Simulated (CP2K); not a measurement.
# C 1s spectrum of furan

Furan (C₄H₄O) as a free molecule: its C 1s excitations, computed by linear-response time-dependent DFT in CP2K (PBE with 45 % exact exchange, aug-cc-pVDZ basis) at a relaxed geometry; the core level is corrected by the GW2X method. Each line is drawn as a Gaussian of 0.5 eV full width. Dashed lines mark the ionisation thresholds.

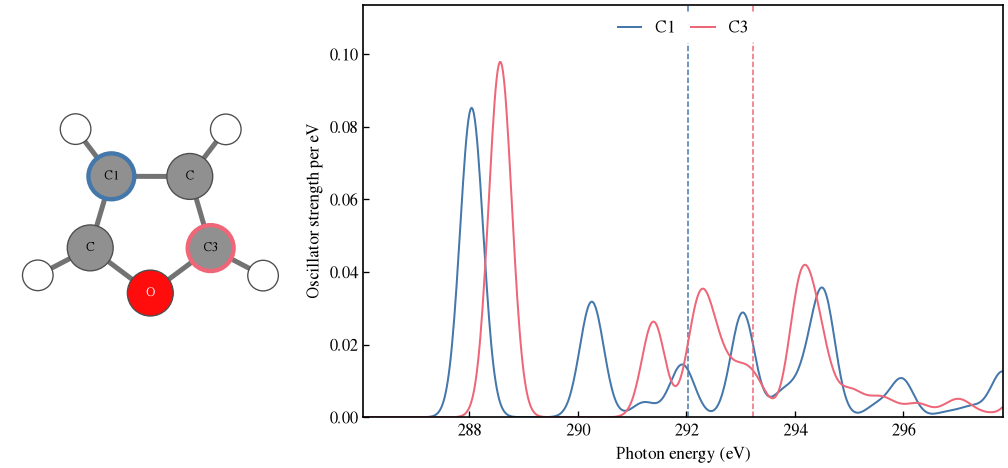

The first maxima lie at 288.0 eV for C1 (bonded to two C and H) and 288.6 eV for C3 (bonded to C, O and H). The level of C3 is the deepest: its ionisation energy, 293.2 eV, exceeds that of C1 by 1.2 eV. C1 and C3 stand for several atoms each with the same bonds; the curves are for one atom. C 1s lines computed in this way lie anywhere from about right to 2.5 eV too high, depending on the molecule; vibrations are left out. Past the threshold the finite basis replaces the continuum by separate lines, which shouldn't be read one by one.

Run time: 22 s on 2 threads of Arm Neoverse V1, shared host (CP2K, core-level spectrum, PBEh(45%), all-electron, C4H4O, 9 atoms, basis aug-cc-pVDZ).
